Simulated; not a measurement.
**K on Pd(100): change of the work function**

How does one ordered layer of K (top site) change the work function of Pd(100), and what dipole does each adsorbate carry?

Main program and level: unnamed code; plane-wave DFT, LDA, built-in PAW.

**1. Set-up**

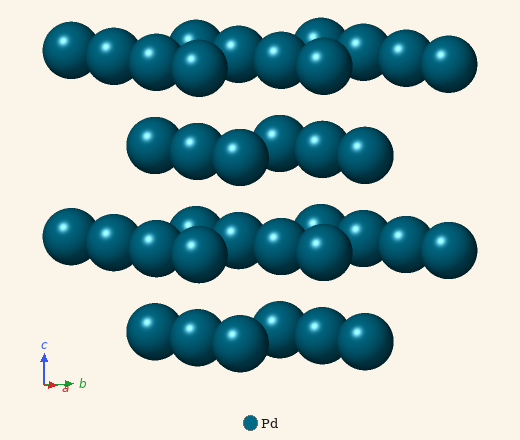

Start, viewed from the side, with the c axis up; palladium blue. 3×2×1 cells are drawn. Some periodic images of atoms are drawn too.

The cell holds 4 atoms: 4 Pd. Cell: a = 2.751 Å, b = 2.751 Å, c = 23.835 Å, α = 90.0°, β = 90.0°, γ = 90.0°. Vacuum lies along c.

**2. The clean slab**

The bare slab comes first, as the zero from which every change is counted. The two lowest layers are held at bulk places and the upper ones relax. The dipole correction removes the false field that a one-sided slab makes across the periodic vacuum, so each face gets a flat vacuum level of its own.

The input, input.yaml:

```yaml
crystal:
  lattice:
    - [2.7506453788, 0.0, 0.0]
    - [0.0, 2.7506453788, 0.0]
    - [0.0, 0.0, 23.835]
  atoms:
    - { symbol: Pd, position: [0.5, 0.5, 0.3775959723] }
    - { symbol: Pd, position: [0.0, 0.0, 0.4591986574] }
    - { symbol: Pd, position: [0.5, 0.5, 0.5408013426] }
    - { symbol: Pd, position: [0.0, 0.0, 0.6224040277] }
kpoints:
  mp_grid: { grid: [11, 11, 1] }
hamiltonian:
  xc: lda
scf:
  occupations: { method: fermi_dirac, width: 0.1 }
  convergence: { dr2_threshold: 1.0e-08 }
efield:
  axis: 3
  dipole_correction: true
  ramp_position: 0.97
  ramp_width: 0.06
relax:
  f_tol: 0.02
  max_steps: 60
  constraints: [{ sites: [0, 1] }]
output:
  write_potential: true
  write_density: true
  volumetric_format: npy
```

Command:

```bash
$ dft run input.yaml --threads 4 --pin off --max-ram 6144MiB --backend cpu --events-out ev --progress --plain --runs-dir out
```

Numbers of over 12 decimals in the logs are rounded to 6 here.

The log of the run:

```text
Engine: dft, x86_64-unknown-linux-gnu
Pseudopotentials: kind: paw
Pseudopotential: Pd, paw, valence charge 18, recommended cutoff 420 eV (normal), Pd.paw
Functional definition: SPW92
  exchange = slater_x
  correlation = pw_c
Crystal: 4 atoms, lattice volume = 180.337 Å³
Basis set: ecut = 420 eV, 3579 PW (Γ)
Bands: 44, of which v1, the nominal top of the filled ones, is band 36 counted from 1 (35 counted from 0)
Symmetry: 8 space group operations
k-points: 21 of 121
Non-local potential: Pd, projectors of the file, l = 0: 2, l = 1: 2, l = 2: 2, l = 3: 1
PAW form: soft (Blöchl's): semilocal exchange-correlation on the pseudo side does not see the compensation charge
PAW frozen core: Pd, regenerated for the run's functional, and the local potential with it (the file was generated under x = pbe(κ = 0.804, μ = 0.219515), c = pbe(β = 0.066725))
PAW one-centre angular grid: Pd, 590 points (default); XC on 64 Gauss nodes
Initial density: superposition of atomic densities (neutral atoms: chi_scale 0, normalization atom), corrected by the library's trained network
Initial wavefunctions: pseudopotential atomic-orbital guess
Functional: x = slater, c = lda
SCF iter   1: F=—  HF=-27376.423921 eV  |F-HF|=—  |Δ(HF+E_count)|=         —  Δρ=1.25e-2  dr2=1.09e0  ethr=1.77e-3  p=0.000 e·Å  D=2.38e-13 V/Å  ΔV_dip=-0.00 eV  dr2_dipole=1.58e-7  V_vac-E_F(+/−)=4.99/4.99 eV  ⟨swp⟩=8.9  Hψ=4292  notcnv=0  defer=9
efield: sawtooth ramp at fractional position 0.9700 (set: `efield.ramp_position`, or a place that a band, a saddle search or an elastic batch's reference lends), width 0.0600; the density the first Hamiltonian is built on has a dipole p = 0.000 e·Å; the dipole correction subtracts the counter field D = 2.38e-13 V/Å, which shifts the + side's vacuum level by -0.00 eV against the − side's; the planar-averaged density in the ramp window peaks in size at 7.1e-6 e/Å³
preconditioner: auto → LDOS  [metal: Δε(μ)=0.004 eV  Ē_g=7.044 eV  σ=0.100 eV  W_gap=0.01  n_scr=28 (ndim 8)  ℏωp=17.5 eV  f_vac=0.617  D(μ)=8.30/eV (n_scr^D=72)  β→1.0]
SCF iter   2: F=—  HF=-27376.392582 eV  |F-HF|=—  |Δ(HF+E_count)|=   3.13e-2  Δρ=1.14e-2  dr2=2.64e-1  ethr=1.51e-3  p=0.000 e·Å  D=2.49e-5 V/Å  ΔV_dip=-0.00 eV  dr2_dipole=4.77e-7  V_vac-E_F(+/−)=5.56/5.56 eV  ⟨swp⟩=2.6  Hψ=1569  notcnv=0  defer=23
SCF iter   3: F=—  HF=-27376.353021 eV  |F-HF|=—  |Δ(HF+E_count)|=   3.96e-2  Δρ=3.70e-3  dr2=1.08e-1  ethr=3.66e-4  p=-0.000 e·Å  D=-2.74e-7 V/Å  ΔV_dip=0.00 eV  dr2_dipole=2.78e-8  V_vac-E_F(+/−)=5.41/5.41 eV  ⟨swp⟩=2.0  Hψ=1390  notcnv=0  defer=23
SCF iter   4: F=—  HF=-27376.350852 eV  |F-HF|=—  |Δ(HF+E_count)|=   2.17e-3  Δρ=1.92e-3  dr2=3.19e-2  ethr=1.49e-4  p=0.000 e·Å  D=8.90e-6 V/Å  ΔV_dip=-0.00 eV  dr2_dipole=2.30e-8  V_vac-E_F(+/−)=5.44/5.44 eV  ⟨swp⟩=1.6  Hψ=928  notcnv=0  defer=23
SCF iter   5: F=—  HF=-27376.349479 eV  |F-HF|=—  |Δ(HF+E_count)|=   1.37e-3  Δρ=6.44e-4  dr2=2.21e-3  ethr=4.43e-5  p=0.000 e·Å  D=3.46e-6 V/Å  ΔV_dip=-0.00 eV  dr2_dipole=1.22e-10  V_vac-E_F(+/−)=5.50/5.50 eV  ⟨swp⟩=1.3  Hψ=933  notcnv=0  defer=23
SCF iter   6: F=—  HF=-27376.349409 eV  |F-HF|=—  |Δ(HF+E_count)|=   6.98e-5  Δρ=9.92e-5  dr2=2.96e-5  ethr=3.07e-6  p=0.000 e·Å  D=7.83e-7 V/Å  ΔV_dip=-0.00 eV  dr2_dipole=1.33e-9  V_vac-E_F(+/−)=5.51/5.51 eV  ⟨swp⟩=1.8  Hψ=1221  notcnv=0  defer=23
SCF iter   7: F=—  HF=-27376.349409 eV  |F-HF|=—  |Δ(HF+E_count)|=   3.40e-7  Δρ=2.28e-5  dr2=1.62e-6  ethr=4.12e-8  p=0.000 e·Å  D=5.79e-7 V/Å  ΔV_dip=-0.00 eV  dr2_dipole=7.57e-10  V_vac-E_F(+/−)=5.51/5.51 eV  ⟨swp⟩=2.8  Hψ=1538  notcnv=0  defer=23
SCF iter   8: F=—  HF=-27376.349405 eV  |F-HF|=—  |Δ(HF+E_count)|=   4.39e-6  Δρ=1.46e-5  dr2=7.39e-7  ethr=2.26e-9  p=-0.000 e·Å  D=-9.88e-8 V/Å  ΔV_dip=0.00 eV  dr2_dipole=4.52e-11  V_vac-E_F(+/−)=5.51/5.51 eV  ⟨swp⟩=2.7  Hψ=1672  notcnv=0  defer=23
SCF iter   9: F=—  HF=-27376.349405 eV  |F-HF|=—  |Δ(HF+E_count)|=   7.77e-8  Δρ=6.80e-6  dr2=1.44e-7  ethr=1.03e-9  p=0.000 e·Å  D=7.00e-9 V/Å  ΔV_dip=-0.00 eV  dr2_dipole=1.68e-11  V_vac-E_F(+/−)=5.51/5.51 eV  ⟨swp⟩=2.0  Hψ=1328  notcnv=0  defer=23
SCF iter  10: F=—  HF=-27376.349405 eV  |F-HF|=—  |Δ(HF+E_count)|=   1.29e-8  Δρ=1.69e-6  dr2=1.90e-8  ethr=1.99e-10  p=0.000 e·Å  D=1.09e-8 V/Å  ΔV_dip=-0.00 eV  dr2_dipole=2.32e-12  V_vac-E_F(+/−)=5.51/5.51 eV  ⟨swp⟩=2.0  Hψ=1326  notcnv=0  defer=23
SCF iter  11: F=-27376.349405 eV  HF=-27376.349405 eV  |F-HF|=1.46e-10  |Δ(HF+E_count)|=  9.46e-11  Δρ=3.03e-7  dr2=2.53e-10  ethr=1.39e-11  p=0.000 e·Å  D=2.55e-8 V/Å  ΔV_dip=-0.00 eV  dr2_dipole=2.86e-13  V_vac-E_F(+/−)=5.51/5.51 eV  ⟨swp⟩=9.0  Hψ=5877  notcnv=0
SCF 1 converged in 11 iterations: F = -27376.349405 eV  dr2 = 2.53e-10
  greatest PAW one-centre occupation: 0.998 electrons in one spin orbital (limit 2), on the Pd atom at site 0 (counted from 0), in its partial waves of l = 0
relax step   1: F+E_penalty+E_count = -27376.34940451 eV  Δ(F+E_penalty+E_count) = +0.000e0 eV  max|allowed force component| = 5.533e-1 eV/Å  Δτ_max = 0.0000 Å  (11 SCF iters, accepted)
Initial density: handed on by an earlier stage of this run
Initial wavefunctions: those handed on with the density
SCF iter   1: F=—  HF=-27376.499613 eV  |F-HF|=—  |Δ(HF+E_count)|=         —  Δρ=1.75e-2  dr2=2.31e0  ethr=3.10e-3  p=-0.000 e·Å  D=-2.69e-7 V/Å  ΔV_dip=0.00 eV  dr2_dipole=5.33e-1  V_vac-E_F(+/−)=5.41/5.41 eV  ⟨swp⟩=4.9  Hψ=2559  notcnv=0  defer=19
efield: sawtooth ramp at fractional position 0.9700 (set: `efield.ramp_position`, or a place that a band, a saddle search or an elastic batch's reference lends), width 0.0600; the density the first Hamiltonian is built on has a dipole p = -0.000 e·Å; the dipole correction subtracts the counter field D = -2.69e-7 V/Å, which shifts the + side's vacuum level by +0.00 eV against the − side's; the planar-averaged density in the ramp window peaks in size at 6.2e-6 e/Å³
preconditioner: auto → LDOS  [metal: Δε(μ)=0.033 eV  Ē_g=7.294 eV  σ=0.100 eV  W_gap=0.08  n_scr=28 (ndim 8)  ℏωp=17.5 eV  f_vac=0.622  D(μ)=7.61/eV (n_scr^D=64)  β→1.0]
SCF iter   2: F=—  HF=-27376.478585 eV  |F-HF|=—  |Δ(HF+E_count)|=   2.10e-2  Δρ=9.45e-3  dr2=5.27e-1  ethr=3.10e-3  p=-0.013 e·Å  D=-1.29e-2 V/Å  ΔV_dip=0.31 eV  dr2_dipole=7.52e-2  V_vac-E_F(+/−)=5.82/5.51 eV  ⟨swp⟩=2.0  Hψ=1517  notcnv=0  defer=24
SCF iter   3: F=—  HF=-27376.400669 eV  |F-HF|=—  |Δ(HF+E_count)|=   7.79e-2  Δρ=3.69e-3  dr2=5.45e-2  ethr=7.32e-4  p=0.003 e·Å  D=3.01e-3 V/Å  ΔV_dip=-0.07 eV  dr2_dipole=4.86e-3  V_vac-E_F(+/−)=5.42/5.49 eV  ⟨swp⟩=2.7  Hψ=1441  notcnv=0  defer=24
[...]
SCF iter  10: F=—  HF=-27376.394139 eV  |F-HF|=—  |Δ(HF+E_count)|=   7.23e-7  Δρ=9.81e-6  dr2=3.50e-7  ethr=1.43e-9  p=0.000 e·Å  D=2.96e-4 V/Å  ΔV_dip=-0.01 eV  dr2_dipole=2.06e-9  V_vac-E_F(+/−)=5.49/5.49 eV  ⟨swp⟩=2.1  Hψ=1325  notcnv=0  defer=24
SCF iter  11: F=—  HF=-27376.394139 eV  |F-HF|=—  |Δ(HF+E_count)|=   4.75e-8  Δρ=5.99e-6  dr2=9.81e-8  ethr=4.87e-10  p=0.000 e·Å  D=3.03e-4 V/Å  ΔV_dip=-0.01 eV  dr2_dipole=6.05e-10  V_vac-E_F(+/−)=5.49/5.49 eV  ⟨swp⟩=2.0  Hψ=1171  notcnv=0  defer=24
SCF iter  12: F=—  HF=-27376.394139 eV  |F-HF|=—  |Δ(HF+E_count)|=   5.82e-8  Δρ=3.74e-6  dr2=3.41e-8  ethr=1.36e-10  p=0.000 e·Å  D=2.97e-4 V/Å  ΔV_dip=-0.01 eV  dr2_dipole=5.16e-10  V_vac-E_F(+/−)=5.49/5.49 eV  ⟨swp⟩=2.0  Hψ=1302  notcnv=0  defer=24
SCF iter  13: F=-27376.394139 eV  HF=-27376.394139 eV  |F-HF|=1.18e-9  |Δ(HF+E_count)|=   1.21e-9  Δρ=5.55e-7  dr2=8.28e-10  ethr=1.39e-11  p=0.000 e·Å  D=3.01e-4 V/Å  ΔV_dip=-0.01 eV  dr2_dipole=4.53e-12  V_vac-E_F(+/−)=5.49/5.49 eV  ⟨swp⟩=7.8  Hψ=6455  notcnv=0
SCF 2 converged in 13 iterations: F = -27376.394139 eV  dr2 = 8.28e-10
  greatest PAW one-centre occupation: 0.998 electrons in one spin orbital (limit 2), on the Pd atom at site 3 (counted from 0), in its partial waves of l = 0
relax step   2: F+E_penalty+E_count = -27376.39413890 eV  Δ(F+E_penalty+E_count) = -4.473e-2 eV  max|allowed force component| = 1.442e-1 eV/Å  Δτ_max = 0.1930 Å  (13 SCF iters, accepted)
SCF iter   1: F=—  HF=-27376.396082 eV  |F-HF|=—  |Δ(HF+E_count)|=         —  Δρ=1.32e-3  dr2=1.40e-2  ethr=2.01e-4  p=0.000 e·Å  D=3.01e-4 V/Å  ΔV_dip=-0.01 eV  dr2_dipole=3.01e-3  V_vac-E_F(+/−)=5.49/5.50 eV  ⟨swp⟩=2.9  Hψ=1740  notcnv=0  defer=23
efield: sawtooth ramp at fractional position 0.9700 (set: `efield.ramp_position`, or a place that a band, a saddle search or an elastic batch's reference lends), width 0.0600; the density the first Hamiltonian is built on has a dipole p = 0.000 e·Å; the dipole correction subtracts the counter field D = 3.01e-4 V/Å, which shifts the + side's vacuum level by -0.01 eV against the − side's; the planar-averaged density in the ramp window peaks in size at 4.9e-6 e/Å³
preconditioner: auto → LDOS  [metal: Δε(μ)=0.002 eV  Ē_g=7.384 eV  σ=0.100 eV  W_gap=0.00  n_scr=28 (ndim 8)  ℏωp=17.5 eV  f_vac=0.623  D(μ)=8.06/eV (n_scr^D=72)  β→1.0]
SCF iter   2: F=—  HF=-27376.396128 eV  |F-HF|=—  |Δ(HF+E_count)|=   4.60e-5  Δρ=8.17e-4  dr2=4.31e-3  ethr=1.95e-5  p=0.002 e·Å  D=1.84e-3 V/Å  ΔV_dip=-0.04 eV  dr2_dipole=6.97e-4  V_vac-E_F(+/−)=5.45/5.49 eV  ⟨swp⟩=2.0  Hψ=1553  notcnv=0  defer=23
SCF iter   3: F=—  HF=-27376.395448 eV  |F-HF|=—  |Δ(HF+E_count)|=   6.80e-4  Δρ=2.01e-4  dr2=7.55e-4  ethr=5.98e-6  p=0.001 e·Å  D=5.91e-4 V/Å  ΔV_dip=-0.01 eV  dr2_dipole=2.26e-4  V_vac-E_F(+/−)=5.48/5.49 eV  ⟨swp⟩=2.0  Hψ=1348  notcnv=0  defer=23
SCF iter   4: F=—  HF=-27376.395445 eV  |F-HF|=—  |Δ(HF+E_count)|=   3.33e-6  Δρ=1.69e-4  dr2=1.15e-4  ethr=1.05e-6  p=0.000 e·Å  D=3.15e-4 V/Å  ΔV_dip=-0.01 eV  dr2_dipole=1.47e-5  V_vac-E_F(+/−)=5.49/5.49 eV  ⟨swp⟩=2.0  Hψ=1210  notcnv=0  defer=23
SCF iter   5: F=—  HF=-27376.395436 eV  |F-HF|=—  |Δ(HF+E_count)|=   9.21e-6  Δρ=5.94e-5  dr2=2.33e-5  ethr=1.60e-7  p=0.000 e·Å  D=2.87e-4 V/Å  ΔV_dip=-0.01 eV  dr2_dipole=1.16e-6  V_vac-E_F(+/−)=5.49/5.49 eV  ⟨swp⟩=1.8  Hψ=1212  notcnv=0  defer=23
SCF iter   6: F=—  HF=-27376.395437 eV  |F-HF|=—  |Δ(HF+E_count)|=   1.31e-6  Δρ=2.71e-5  dr2=4.13e-6  ethr=3.24e-8  p=0.000 e·Å  D=2.74e-4 V/Å  ΔV_dip=-0.01 eV  dr2_dipole=3.57e-8  V_vac-E_F(+/−)=5.49/5.49 eV  ⟨swp⟩=1.9  Hψ=1148  notcnv=0  defer=23
SCF iter   7: F=—  HF=-27376.395433 eV  |F-HF|=—  |Δ(HF+E_count)|=   3.74e-6  Δρ=1.11e-5  dr2=7.05e-7  ethr=5.73e-9  p=0.000 e·Å  D=2.91e-4 V/Å  ΔV_dip=-0.01 eV  dr2_dipole=6.53e-10  V_vac-E_F(+/−)=5.49/5.49 eV  ⟨swp⟩=1.6  Hψ=1038  notcnv=0  defer=23
SCF iter   8: F=—  HF=-27376.395434 eV  |F-HF|=—  |Δ(HF+E_count)|=   1.35e-7  Δρ=3.14e-6  dr2=4.58e-8  ethr=9.79e-10  p=0.000 e·Å  D=2.99e-4 V/Å  ΔV_dip=-0.01 eV  dr2_dipole=6.18e-10  V_vac-E_F(+/−)=5.49/5.49 eV  ⟨swp⟩=1.9  Hψ=1198  notcnv=0  defer=23
SCF iter   9: F=-27376.395434 eV  HF=-27376.395434 eV  |F-HF|=6.96e-9  |Δ(HF+E_count)|=   3.09e-8  Δρ=1.08e-6  dr2=4.46e-9  ethr=1.39e-11  p=0.000 e·Å  D=2.96e-4 V/Å  ΔV_dip=-0.01 eV  dr2_dipole=7.54e-11  V_vac-E_F(+/−)=5.49/5.49 eV  ⟨swp⟩=9.9  Hψ=6430  notcnv=0
SCF 3 converged in 9 iterations: F = -27376.395434 eV  dr2 = 4.46e-9
relax step   3: F+E_penalty+E_count = -27376.39543359 eV  Δ(F+E_penalty+E_count) = -1.295e-3 eV  max|allowed force component| = 7.371e-3 eV/Å  Δτ_max = 0.0160 Å  (9 SCF iters, accepted)
NSCF: frozen V_eff on 21 k-points
the band table was solved once a step of the walk had ended and its energy, with any forces and stress, was formed, with the checks that follow a solve (5042 applications of the Hamiltonian). They found nothing against the state; the energy, forces and stress were not computed again (output.eigenvalues in the input reference)
WARN: The output density's exchange-correlation potential varies sharply where the density is thin. Do not read a vacuum level from v_tot or v_xc, or from such a field of the output density. On a cell that repeats whose density bears no net charge and no dipole along the vacuum's axis use v_es (v_loc + v_h of the components); under efield.dipole_correction with no amplitude use v_es + v_field, which holds any externa [...]
SCF converged after 9 iterations
Free energy (F): -27376.395434 eV
Harris-Foulkes:  -27376.395434 eV  (|F-HF|=6.96e-9)
Internal energy: -27376.142975 eV  (E = F + TS)
E sigma→0 (E₀):  -27376.269204 eV
Entropy (-TS):   -0.252459 eV (-63.115 meV/atom)
Fermi energy:    2.705222 eV
Dipole field:    D = 0.000309 V/Å  (p = 0.000308 e·Å, saw-weighted, corrected)
Work function:   Φ+ = 5.4863 eV   Φ− = 5.4937 eV
Levels:          The Fermi level and band energies are counted from a zero that moves with the ramp; work functions are not
--- Per-component energies (eV) ---
  E_band       = -1764.739480
  E_kinetic    = 2053.438675
  E_local      = -124189.175225  (includes V_loc(G=0)·N_el)
  E_nonlocal   = 893.409754
  E_hartree    = 60824.202784
  E_xc         = -667.955916
  E_vxc        = -841.717887  (∫ρ·V_xc dr)
  E_paw        = -14492.187678  (= ΣΔE_a)
  E_vpaw       = -1329.110069  (= ΣTr[D̂ρ^β])
  E_aug_tail   = 0.000855  (compensation charges beyond the density's cutoff)
  E_efield     = 0.000000  (sawtooth field / dipole correction)
  E_vefield    = 0.001409  (∫n·V_field dr)
  E_ewald      = 48199.400841
  E_core_change = 2.722935  (= ΣΔE_core)
  E_smearing   = -0.252459  (= −TS)
  E_closure    = 0.000000  (closes the sum)
  Σ components = -27376.395434   (vs F -27376.395434, Δ=0.00e0)
--- Forces (eV/Å), atoms counted from 1 ---
  atom   1  Pd     0.00000000     0.00000000     0.53376365
  atom   2  Pd    -0.00000000     0.00000000    -0.53127163
  atom   3  Pd    -0.00000000     0.00000000    -0.00737121
  atom   4  Pd     0.00000000     0.00000000     0.00494256
  max |Σ_I F_I| component: 6.34e-5 eV/Å
--- Band table (eV; the first three rows and the last of 21) ---
  k-point 0: bands = [... 32 lower, 1.9804, 2.0642, 2.0642, 2.5113, 2.6972, 2.8143, 2.8143, 3.8655, ... 4 higher]
  k-point 1: bands = [... 32 lower, 1.7940, 1.9547, 2.2620, 2.3745, 2.5419, 2.6207, 2.8626, 4.3056, ... 4 higher]
  k-point 2: bands = [... 32 lower, 1.5882, 1.6502, 2.1624, 2.1974, 2.6286, 2.8540, 2.9393, 5.1902, ... 4 higher]
  k-point 20: bands = [... 32 lower, 2.6919, 2.8011, 3.0982, 3.2134, 6.4185, 7.2719, 8.8045, 9.7397, ... 4 higher]
--- Relaxed structure (3 steps of the walk, 3 accepted, 0 SCFs on fresh bases) ---
  F+E_penalty+E_count = -27376.39543359 eV   max|allowed force component| = 7.371e-3 eV/Å
  atoms:
    - { symbol: Pd, position: [0.5, 0.5, 0.377596] }
    - { symbol: Pd, position: [0.0, 0.0, 0.459199] }
    - { symbol: Pd, position: [0.5, 0.5, 0.537585] }
    - { symbol: Pd, position: [0, 0.0, 0.614982] }
```

Wall time 7 s (4 threads of Intel Xeon 6975P-C (Granite Rapids), shared host); peak memory 0.67 GiB; 24 s of CPU time.

Relaxation path:

| step | energy less that of the first step (eV) | largest force component (eV/Å) |
| --- | --- | --- |
| 1 | 0.0000 | 0.5533 |
| 2 | -0.0447 | 0.1442 |
| 3 | -0.0460 | 0.0074 |

The run keeps the 8 symmetry operations that it works with, so distortions that break them were not tested.

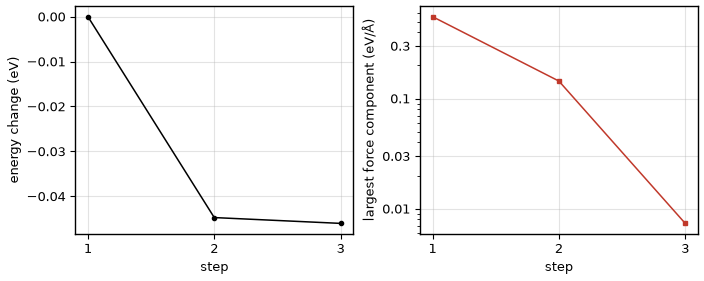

Energy and largest force along the relaxation.

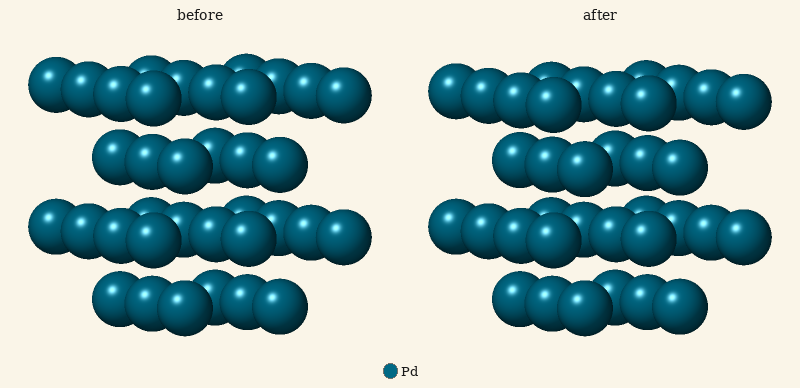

Before and after, at one scale.

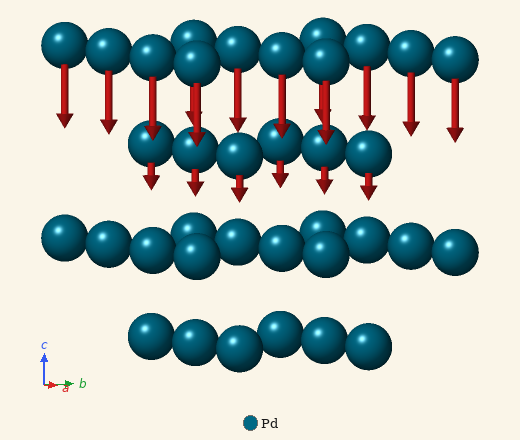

Displacements in the relaxation, exaggerated; the longest in the cell stands for 0.18 Å. 3×2×1 cells are drawn. Some periodic images of atoms are drawn too.

The atoms that moved most (Å):

```
atom     dx     dy      dz  length
 Pd4  0.000  0.000  -0.177   0.177
 Pd3  0.000  0.000  -0.077   0.077
```

Final coordinates:

```xyz
4
Lattice="2.7506 0.0000 0.0000 0.0000 2.7506 0.0000 0.0000 0.0000 23.8350" Properties=species:S:1:pos:R:3
Pd    1.3753    1.3753    9.0000
Pd    0.0000    0.0000   10.9450
Pd    1.3753    1.3753   12.8133
Pd    0.0000    0.0000   14.6581
```

This step gave:

| Item | Value |
| --- | --- |
| energy at zero smearing | -27376.2692 eV |
| work function, upper face | 5.486 eV |
| dipole along the normal | 3.08e-4 e·Å |

Running mean over 1.945 Å of the planar mean; the ramp of the sawtooth is left out. Table of electron's electrostatic potential energy less the Fermi level by z:

```csv
z (Å),electron's electrostatic potential energy less the Fermi level (eV)
3,5.49
4,5.49
5,5.49
6,5.46
7,4.94
8,-1.37
9,-7.87
10,-8.30
11,-8.65
12,-9.31
13,-8.91
14,-9.24
15,-6.98
16,1.88
17,5.26
18,5.47
19,5.49
20,5.49
```

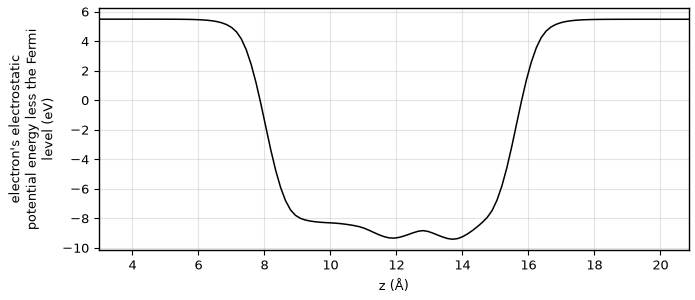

Electron's electrostatic potential energy less the Fermi level, plotted against z.

The relaxation took 3 steps and lowered the energy by 0.046 eV; the largest force on the free atoms ends at 0.0074 eV/Å.

The work function of the upper face is 5.49 eV.

(Continued in part 2 of 4.)

[Logs are printed without paths, hosts, clocks, repeated set-up lines and the standing remarks that a program may print on its own settings, such as how far it seeks lower states.]

[Hosts, paths, dates, database ids (printed as entryN), source tags and the programs' standing remarks are cut or masked in the printed files.]

[Maps of the electrostatic potential energy from the program leave out the sawtooth potential of an applied field or a dipole correction, so their vacuum need not be flat; planar profiles and work functions include it.]
